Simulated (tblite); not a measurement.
## Run report: C6H3F3, molecular dynamics

- system: C6H3F3
- method: GFN2-xTB Langevin dynamics, gas phase (tblite 0.8.0)

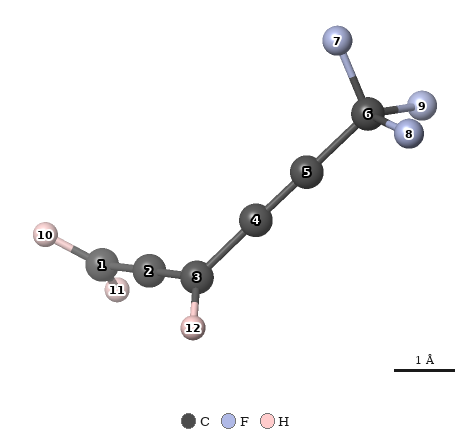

**Figure 1.** The input geometry (ball-and-stick view, seen at a tilt; atoms are numbered from 1 in the order of the input).

### Input
```
{"job": {"kind": "md", "xc": "GFN2-xTB", "basis": "xTB", "temperature": 300, "steps": 2000, "every": 50}, "charge": 0, "multiplicity": 1}
C     -3.110356     0.019773    -0.364015
C     -1.989654    -0.564969    -0.115409
C     -0.856882    -1.167585     0.140095
C      0.371218    -0.486486     0.180154
C      1.433203     0.080184     0.215061
C      2.708018     0.766911     0.257168
F      2.735588     1.736793     1.189514
F      3.725924    -0.064620     0.541258
F      3.011704     1.357271    -0.913395
H     -3.718535     0.436039     0.423127
H     -3.491788     0.118499    -1.367858
H     -0.817240    -2.232497     0.332402
```

The first line tells a small driver script what to run in tblite; the rest is the geometry in Å.

Launch command:
```bash
OMP_NUM_THREADS=1 python <driver script> task.json out
```

### The program's output
```
t/fs     T/K      E/eV
    0.0   261.5   -773.90152
   25.0   157.4   -773.61726
   50.0   246.5   -773.58952
   75.0   203.3   -773.51846
  100.0   324.6   -773.67813
  125.0   244.4   -773.53502
  150.0   304.3   -773.64551
  175.0   228.0   -773.52594
  200.0   234.2   -773.58616
  225.0   205.0   -773.58756
  250.0   214.8   -773.64083
  275.0   196.2   -773.58756
  300.0   282.4   -773.56886
  325.0   282.5   -773.64517
  350.0   284.1   -773.46169
  375.0   260.5   -773.50206
  400.0   376.2   -773.53223
  425.0   290.8   -773.49584
  450.0   344.8   -773.55962
  475.0   362.1   -773.54476
  500.0   328.4   -773.48633
  525.0   364.5   -773.64083
  550.0   340.5   -773.52535
  575.0   314.4   -773.26864
  600.0   340.1   -773.42209
  625.0   257.9   -773.37899
  650.0   230.0   -773.52690
  675.0   289.5   -773.60515
  700.0   271.9   -773.64475
  725.0   249.9   -773.53690
  750.0   285.1   -773.72290
  775.0   217.8   -773.50275
  800.0   274.1   -773.54229
  825.0   149.7   -773.39737
  850.0   342.1   -773.57850
  875.0   325.6   -773.53065
  900.0   343.9   -773.65891
  925.0   284.3   -773.61211
  950.0   339.7   -773.56902
  975.0   261.6   -773.51758
 1000.0   324.3   -773.66926
```

### Trajectory as extended XYZ (Å, eV, eV/Å), 18 of the 41 frames kept, from step=0 to step=40
```
12
Properties=species:S:1:pos:R:3:forces:R:3 step=0 time_fs=0.0 energy=-773.90152 temperature=261.5
C    -3.1104    0.0198   -0.3640   -0.0044  -0.0010   0.0045
C    -1.9897   -0.5650   -0.1154   -0.0014  -0.0067  -0.0041
C    -0.8569   -1.1676    0.1401   -0.0008  -0.0004  -0.0014
C     0.3712   -0.4865    0.1802    0.0029   0.0001  -0.0095
C     1.4332    0.0802    0.2151   -0.0002   0.0009  -0.0053
C     2.7080    0.7669    0.2572    0.0007   0.0014   0.0061
F     2.7356    1.7368    1.1895    0.0041   0.0057   0.0016
F     3.7259   -0.0646    0.5413    0.0016   0.0003  -0.0030
F     3.0117    1.3573   -0.9134   -0.0014  -0.0044   0.0040
H    -3.7185    0.4360    0.4231   -0.0072   0.0024   0.0007
H    -3.4918    0.1185   -1.3679    0.0085   0.0022   0.0014
H    -0.8172   -2.2325    0.3324   -0.0025  -0.0004   0.0050
12
Properties=species:S:1:pos:R:3:forces:R:3 step=2 time_fs=50.0 energy=-773.58952 temperature=246.5
C    -3.2595   -0.0263   -0.2817   -0.7063   0.0428   0.4768
C    -2.0194   -0.2880   -0.0667   -0.5541  -1.1052   0.0144
C    -0.9254   -0.9665    0.1498    0.3249   0.8056  -0.4400
C     0.2882   -0.2770    0.2094    0.3068  -0.6430   0.0892
C     1.4523    0.0149    0.1307    1.0836   0.6857   0.6430
C     2.7134    0.7455    0.3048    0.0376  -0.2736   0.2203
F     2.5927    1.7511    1.2341    0.2205  -0.7743  -0.6597
F     3.7842   -0.0260    0.6666   -0.8901   0.3733   0.1487
F     3.0882    1.2943   -0.8479    0.1032   0.5058  -0.2222
H    -3.9630    0.1391    0.5358    0.2557   0.1581  -0.2917
H    -3.6661    0.0146   -1.2725   -0.0363   0.3083  -0.2066
H    -0.8730   -2.0419    0.1026   -0.1454  -0.0835   0.2278
12
Properties=species:S:1:pos:R:3:forces:R:3 step=5 time_fs=125.0 energy=-773.53502 temperature=244.4
C    -3.4235    0.3685   -0.3877   -0.4691  -1.3774  -0.2092
C    -2.3587   -0.3457   -0.1958    0.7699   0.7601   0.5542
C    -1.1888   -0.7600    0.2529   -0.7527   0.6070  -0.1507
C     0.0266   -0.0485    0.1984   -0.5550  -0.8692  -0.0486
C     1.1665    0.3168    0.2863    1.0981   0.0852   0.1158
C     2.5536    0.7540    0.4291    0.0178  -0.7205   0.4806
F     2.6697    1.7412    1.3287    0.1425  -0.2058   0.3128
F     3.4047   -0.2885    0.8135   -0.9924   0.9768  -0.0921
F     3.0817    1.2223   -0.6805    0.2363   0.2069  -0.8443
H    -3.8405    0.8508    0.4961   -0.0631   0.1396  -0.5803
H    -4.0531    0.1181   -1.2529    0.2309   0.7303   0.4628
H    -1.1872   -1.6848    0.8015    0.3369  -0.3331  -0.0010
12
Properties=species:S:1:pos:R:3:forces:R:3 step=7 time_fs=175.0 energy=-773.52594 temperature=228.0
C    -3.4848    0.3081   -0.5333    1.6689  -0.6383   0.3866
C    -2.3578   -0.0806    0.0018   -0.3589  -0.5338  -0.1516
C    -1.2856   -0.7618    0.3740   -0.8612   0.0758  -0.6613
C     0.0008   -0.2413    0.3893    1.3434   1.2123   0.0111
C     1.0277    0.4235    0.3216   -1.4912  -1.2772   0.4893
C     2.4079    0.6702    0.5264    2.5211   1.3037  -0.5491
F     2.7619    1.6822    1.3858   -0.7989  -0.5807  -0.2067
F     3.1139   -0.3947    0.9499   -0.4359  -0.0984   0.0691
F     3.0812    1.0593   -0.6293   -0.7127  -0.3335   0.4033
H    -4.2345    0.8220    0.0160   -0.3919   0.2051  -0.0386
H    -3.5448    0.0832   -1.5879   -0.4703   0.3809  -0.0307
H    -1.3682   -1.8380    0.5355   -0.0124   0.2841   0.2787
12
Properties=species:S:1:pos:R:3:forces:R:3 step=9 time_fs=225.0 energy=-773.58756 temperature=205.0
C    -3.3863    0.3403   -0.5415    0.0727   0.2111  -0.4979
C    -2.3890   -0.3206   -0.0832   -0.2886  -0.2423   0.6423
C    -1.4037   -0.7613    0.6437    1.3425   1.1078  -0.6930
C    -0.1695   -0.0341    0.4774    0.1142  -1.2195   0.5522
C     0.9888    0.3104    0.5228   -0.4294  -0.1140   0.0556
C     2.4000    0.6025    0.5893    0.5250   0.3850   0.0512
F     2.7292    1.6814    1.3357   -0.2935  -0.1669   0.1404
F     3.0817   -0.4388    1.1138   -0.1375   0.0648   0.0300
F     2.9638    0.8477   -0.6003   -0.0649  -0.0965  -0.3757
H    -3.7155    1.1763    0.0443   -0.5490   0.0608   0.0176
H    -3.7665    0.1787   -1.5298   -0.2117   0.1302  -0.1177
H    -1.3643   -1.6455    1.2434   -0.0797  -0.1206   0.1949
12
Properties=species:S:1:pos:R:3:forces:R:3 step=12 time_fs=300.0 energy=-773.56886 temperature=282.4
C    -3.2508    0.3675   -0.6055   -0.8885   1.2216  -1.3719
C    -2.4047   -0.1241    0.1983    1.0744  -0.8757   0.5891
C    -1.4522   -0.8178    0.7546    0.6391   0.3055   0.0249
C    -0.1097   -0.4154    0.8059   -1.1517   0.3736  -0.1882
C     0.9199    0.1542    0.5944    1.3601   0.3199  -0.2446
C     2.3113    0.5764    0.6046   -0.1934  -0.7684  -0.4195
F     2.4528    1.6325    1.3894    0.5542   0.1812   0.6389
F     3.1029   -0.4696    1.0025   -0.1396   0.8073   0.1531
F     2.7997    0.9502   -0.5901   -0.1439  -0.1123  -0.1130
H    -3.9728    1.1243   -0.3271    0.0007  -0.2006  -0.1020
H    -3.1118    0.1725   -1.6780   -0.4191  -0.0212   0.4986
H    -1.5498   -1.7594    1.2002   -0.6921  -1.2308   0.5347
12
Properties=species:S:1:pos:R:3:forces:R:3 step=14 time_fs=350.0 energy=-773.46169 temperature=284.1
C    -3.3211    0.4398   -0.5301   -1.6967   2.2586   0.7647
C    -2.5305   -0.2861    0.1489   -0.4723  -0.0343   0.0835
C    -1.6744   -0.9112    0.8761    2.7244  -0.5240   0.4199
C    -0.2921   -0.4481    0.6657    0.7667  -0.2842   0.5275
C     0.8762   -0.0964    0.5412   -0.8772   0.0672   0.1948
C     2.2467    0.5180    0.5488   -0.8030  -0.6597   1.0940
F     2.3419    1.5329    1.4286   -0.5661   0.4486   0.1172
F     3.1938   -0.3227    1.0039   -0.0930  -0.6655  -0.2304
F     2.6835    0.9903   -0.5935   -0.1203   0.1089  -0.9362
H    -3.7962    1.3833   -0.0620    0.8287  -1.4692  -0.7724
H    -3.7102    0.1725   -1.4738   -0.1126  -0.0954  -0.7536
H    -1.9028   -1.7703    1.5398    0.4214   0.8491  -0.5092
12
Properties=species:S:1:pos:R:3:forces:R:3 step=16 time_fs=400.0 energy=-773.53223 temperature=376.2
C    -3.4174    0.4074   -0.2875    0.5824  -1.7862  -1.4534
C    -2.4054   -0.2042    0.2493   -2.8299   0.8929  -0.5686
C    -1.5707   -0.9178    0.9124    2.4055   0.2771   0.3768
C    -0.2282   -0.4581    0.7573   -0.2027  -0.6754   0.2975
C     0.9308   -0.1581    0.6313   -0.4783   0.4123   0.0989
C     2.2316    0.4345    0.5977    0.9646   0.5302  -0.9967
F     2.4267    1.4577    1.4738   -0.2872  -0.3975  -0.7309
F     3.1676   -0.4680    0.8855    0.3736  -0.1100   0.0208
F     2.5610    0.9046   -0.6967   -0.4143  -0.2695   1.5988
H    -3.9558    1.2201    0.0580   -0.3746   1.3624   0.9638
H    -3.8317    0.0910   -1.2632    0.5365  -0.0107   0.4522
H    -1.7373   -1.6828    1.6431   -0.2756  -0.2256  -0.0592
12
Properties=species:S:1:pos:R:3:forces:R:3 step=19 time_fs=475.0 energy=-773.54476 temperature=362.1
C    -3.6121    0.0088    0.1030   -1.5465   1.3868  -2.2335
C    -2.4954   -0.4391    0.4766    1.1524  -0.9175   0.9279
C    -1.4354   -1.0608    0.9194   -0.1282  -0.3084  -0.6023
C    -0.1843   -0.4504    0.7311   -3.0941  -1.8516   0.7142
C     0.8924    0.0161    0.7541    4.5034   1.6554  -0.0157
C     2.3099    0.3784    0.5762    0.3637  -0.3054   0.2508
F     2.7721    1.3929    1.3587   -0.5065  -0.7177  -0.2006
F     3.1323   -0.7055    0.8066   -0.6657   0.6806   0.1994
F     2.6062    0.7388   -0.6721   -0.1871   0.1838  -0.3563
H    -4.2803    0.6139    0.6821   -0.1269  -0.0211   0.2122
H    -3.7877    0.0556   -1.0058   -0.1809  -0.2909   1.0980
H    -1.5274   -2.1155    1.2068    0.4164   0.5059   0.0061
12
Properties=species:S:1:pos:R:3:forces:R:3 step=21 time_fs=525.0 energy=-773.64083 temperature=364.5
C    -3.5605   -0.1179    0.2399   -0.6379   0.5287   0.6479
C    -2.4592   -0.6736    0.5809    0.9426  -0.6625   0.5658
C    -1.3295   -1.2176    1.0161   -1.7593   1.0619  -0.7255
C    -0.1242   -0.6284    0.7266    4.5237   1.9054  -0.3990
C     0.9863   -0.0810    0.6073   -2.5487  -1.3823   0.3548
C     2.3908    0.3469    0.5251   -0.6747  -1.1523  -0.0365
F     2.7240    1.2381    1.4508   -0.0974   0.8615  -0.2159
F     3.2109   -0.6907    0.8117    0.0548  -0.4010  -0.1952
F     2.7291    0.7365   -0.7155    0.0356   0.4390   0.3689
H    -4.0283    0.6380    0.8911    0.2952  -0.3678  -0.4394
H    -4.1275   -0.4133   -0.6130   -0.1302  -0.0024  -0.4161
H    -1.3291   -2.0452    1.6684   -0.0036  -0.8280   0.4904
12
Properties=species:S:1:pos:R:3:forces:R:3 step=24 time_fs=600.0 energy=-773.42209 temperature=340.1
C    -3.6007   -0.2815    0.0864   -0.3720   1.4614   1.3127
C    -2.4819   -0.6166    0.6035   -1.5529   0.7973  -0.3462
C    -1.3998   -1.0698    1.0936    0.3903  -2.8095   1.8622
C    -0.1566   -0.6486    0.7188    1.3947   0.4107   0.1839
C     0.9655   -0.3317    0.4217    1.4206   0.5121  -0.0361
C     2.3495    0.2007    0.4376   -0.4885  -1.0035   0.8903
F     2.4816    1.1940    1.2981   -0.5610   1.4628   0.6536
F     3.2416   -0.6753    0.9670   -0.1135  -0.8341  -0.5630
F     2.8401    0.6310   -0.6973    0.0685   0.0007  -1.0160
H    -4.2728    0.4828    0.4796    0.3189  -0.3209  -0.1488
H    -3.7839   -0.6841   -0.8367   -0.9518  -0.8560  -1.9394
H    -1.4904   -1.9718    1.7974    0.4466   1.1790  -0.8533
12
Properties=species:S:1:pos:R:3:forces:R:3 step=26 time_fs=650.0 energy=-773.52690 temperature=230.0
C    -3.7333   -0.2084    0.0548    0.3099  -1.4122  -0.9188
C    -2.5894   -0.6760    0.4602   -0.0053   0.2909  -0.0389
C    -1.4422   -1.0129    1.0331   -1.2807   0.9621  -1.9022
C    -0.1863   -0.6175    0.5579    1.1377   0.1140   0.4382
C     0.9876   -0.3318    0.4231   -1.9104  -0.2345  -0.3749
C     2.3488    0.1130    0.4255   -0.3842   0.6083  -1.1242
F     2.4396    1.2335    1.1459    0.4592   0.2078   0.7349
F     3.0841   -0.8611    0.8885    1.2716  -0.6523   1.0213
F     2.9256    0.4508   -0.7530   -0.3889  -0.1141  -0.2994
H    -4.0627    0.7049    0.4820   -0.4550   0.5002   0.0656
H    -4.3708   -0.7094   -0.7352    0.8803   0.6929   1.1223
H    -1.5313   -1.6202    1.8729    0.3659  -0.9630   1.2761
12
Properties=species:S:1:pos:R:3:forces:R:3 step=28 time_fs=700.0 energy=-773.64475 temperature=271.9
C    -3.7632   -0.1125   -0.0637    0.5000   0.3241   0.1581
C    -2.6651   -0.5837    0.4239    1.5945   0.0959   0.5904
C    -1.5185   -1.0866    0.8858   -1.7180  -0.7907   0.4642
C    -0.2003   -0.6160    0.7530   -2.8973  -0.7504   0.2362
C     0.8796   -0.2150    0.4739    1.4181   0.6062  -0.2823
C     2.2496    0.1282    0.3580    1.8395   0.0692   0.1144
F     2.6177    1.2927    0.9153   -0.4212   0.4219  -0.0083
F     3.0568   -0.7640    1.0120   -0.3227  -0.1421  -0.4141
F     2.6941    0.1915   -0.9175   -0.1834  -0.1746   0.2032
H    -4.4210    0.6132    0.3992    0.2116  -0.2962   0.1153
H    -3.9538   -0.3388   -1.0847   -0.4965  -0.2496  -0.5519
H    -1.6566   -2.0350    1.4847    0.4753   0.8862  -0.6252
12
Properties=species:S:1:pos:R:3:forces:R:3 step=31 time_fs=775.0 energy=-773.50275 temperature=217.8
C    -3.5527    0.1721   -0.2638    0.6468   0.7489   0.9431
C    -2.5474   -0.4735    0.2346   -0.3250   0.0777   0.5302
C    -1.5996   -1.0673    0.9135    2.1145   1.4359  -0.7257
C    -0.1997   -0.6414    0.6737   -3.6704  -1.3889   0.4809
C     0.9350   -0.2989    0.6425    3.2276   0.8252   0.0505
C     2.2972    0.2031    0.2535   -1.3895   0.4474   0.3127
F     2.4542    1.5199    0.5450   -0.4143  -0.0680  -0.2058
F     3.3964   -0.3329    0.7782   -0.3938  -0.7268  -0.0981
F     2.3167    0.0825   -1.0803    0.6792   0.0570  -0.2730
H    -3.8624    1.1527    0.1409    0.2169  -0.7497  -0.1319
H    -4.0686   -0.1480   -1.1148   -0.5357  -0.3503  -0.9952
H    -1.7316   -1.7299    1.7399   -0.1564  -0.3084   0.1122
12
Properties=species:S:1:pos:R:3:forces:R:3 step=33 time_fs=825.0 energy=-773.39737 temperature=149.7
C    -3.4308    0.1229   -0.2801    0.2223  -0.3563  -0.7735
C    -2.3989   -0.3644    0.3189   -1.9218   0.4080  -0.9346
C    -1.5341   -1.0653    0.9422    1.5692  -1.7200   2.2623
C    -0.1732   -0.8145    0.8242    4.6950   2.4834  -0.5849
C     0.9770   -0.3181    0.7389   -4.4450  -2.0262  -0.3594
C     2.2036    0.2048    0.1721   -0.5691  -0.7050   0.3487
F     2.2048    1.5233    0.3805    0.7331   0.2785  -0.0801
F     3.2522   -0.3970    0.7543    0.4734   0.5175  -0.1686
F     2.3290    0.0083   -1.1656   -0.0425   0.0821   0.4491
H    -3.9833    0.9061    0.1584   -0.3747   0.8245   0.2082
H    -3.7263   -0.1688   -1.2914    0.0829  -0.0574   0.4994
H    -1.7260   -1.8077    1.7481   -0.4229   0.2710  -0.8665
12
Properties=species:S:1:pos:R:3:forces:R:3 step=35 time_fs=875.0 energy=-773.53065 temperature=325.6
C    -3.4472    0.0478    0.0080   -0.8319   0.4017   0.9107
C    -2.5708   -0.6796    0.5957   -0.5689   0.5435  -0.5913
C    -1.5246   -1.3032    1.0085    1.4686   0.2388   0.6152
C    -0.2442   -0.6924    0.8174   -4.1460  -1.7076   0.8844
C     0.8718   -0.4456    0.5638    5.1965   1.5326  -1.6278
C     2.1474    0.1961    0.0920   -0.5067   0.1592   1.1607
F     2.1448    1.4971    0.4510   -0.4672   0.4147  -0.4068
F     3.2797   -0.2176    0.7014   -0.3503  -0.8176  -0.3893
F     2.3239    0.1373   -1.2346   -0.0864  -0.1515   0.4087
H    -4.0971    0.7116    0.5699    0.2801   0.0863  -0.0449
H    -3.7379   -0.0874   -0.9918   -0.1799  -0.2240  -1.0132
H    -1.5914   -2.1970    1.5877    0.1922  -0.4760   0.0936
12
Properties=species:S:1:pos:R:3:forces:R:3 step=38 time_fs=950.0 energy=-773.56902 temperature=339.7
C    -3.6869   -0.3528    0.7394   -0.2722   1.2275   1.2353
C    -2.5161   -0.8719    0.9065   -0.4673   0.1885   0.2076
C    -1.3665   -1.4820    0.9952    1.3359   0.9171  -0.0142
C    -0.1335   -0.8314    0.6458    2.8682   1.2498  -0.7535
C     0.9740   -0.3435    0.3339   -3.6719  -1.2500   1.1197
C     2.2351    0.3188    0.0344    0.2216  -0.6239  -0.2547
F     2.3295    1.5917    0.4429   -0.2487  -0.1338  -0.1591
F     3.2716   -0.3287    0.6252   -0.1829   0.1163  -0.1755
F     2.4938    0.2959   -1.3056   -0.0617   0.1778   0.5611
H    -4.2738    0.2864    1.4950    1.2062  -1.1302  -1.0951
H    -4.0784   -0.3421   -0.2456   -0.6351  -0.2389  -0.5232
H    -1.2340   -2.4173    1.4998   -0.0921  -0.5002  -0.1485
12
Properties=species:S:1:pos:R:3:forces:R:3 step=40 time_fs=1000.0 energy=-773.66926 temperature=324.3
C    -3.7258   -0.6506    1.0800    0.9451  -0.2838  -1.1081
C    -2.4709   -0.9463    0.8929   -0.9708  -0.2144  -0.1636
C    -1.2780   -1.4371    0.7037    0.4663   1.2356   0.0398
C    -0.0769   -0.7090    0.5498   -0.9779  -0.3456   0.1040
C     1.0556   -0.3434    0.4269    0.7059   0.0929  -0.4286
C     2.3459    0.2054    0.0775   -0.4465   0.2330  -0.8030
F     2.4447    1.4374    0.6131    0.5858  -0.1412  -0.3208
F     3.3606   -0.5551    0.4575    0.3800   0.0331   0.4745
F     2.5189    0.3050   -1.2959   -0.3005   0.2890   0.9195
H    -4.0744   -0.5721    2.0656   -0.5188   0.2154   0.9929
H    -4.4481   -0.4843    0.2786    0.4578   0.0110   0.2730
H    -1.0351   -2.4618    0.6298   -0.3264  -1.1250   0.0203
```

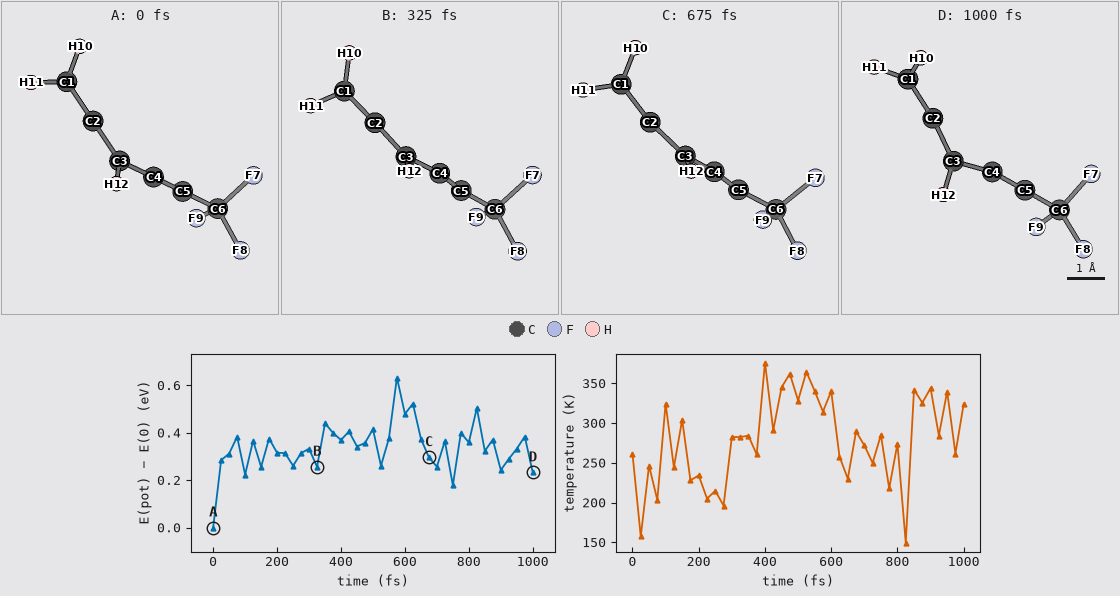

**Figure 2.** Frames of the molecular dynamics (ball-and-stick, seen at a tilt) above the curves, on which the letters mark them. The trajectory kept here has 41 frames over 1000 fs. The temperature starts at 262 K, ranges from 150 to 376 K and averages 292 K over the second half. The potential energy ends 0.232 eV above its first value. After an unweighted best fit of the last frame on the first, the root-mean-square displacement is 0.37 Å, and F9 has moved furthest (0.64 Å).

### Summary

```json
{"quantity": "outcome", "value": "finished"}
{"quantity": "mean temperature over the second half", "value": "292 K"}
{"quantity": "trajectory", "value": "41 frames kept, 1000 fs"}
{"quantity": "hardware", "value": "1 CPU thread, shared host"}
{"quantity": "wall time", "value": "11 s"}
{"quantity": "peak memory", "value": "0.18 GiB"}
```

Hardware used: one thread of Intel Xeon Platinum 8488C. The machine was shared with other jobs.
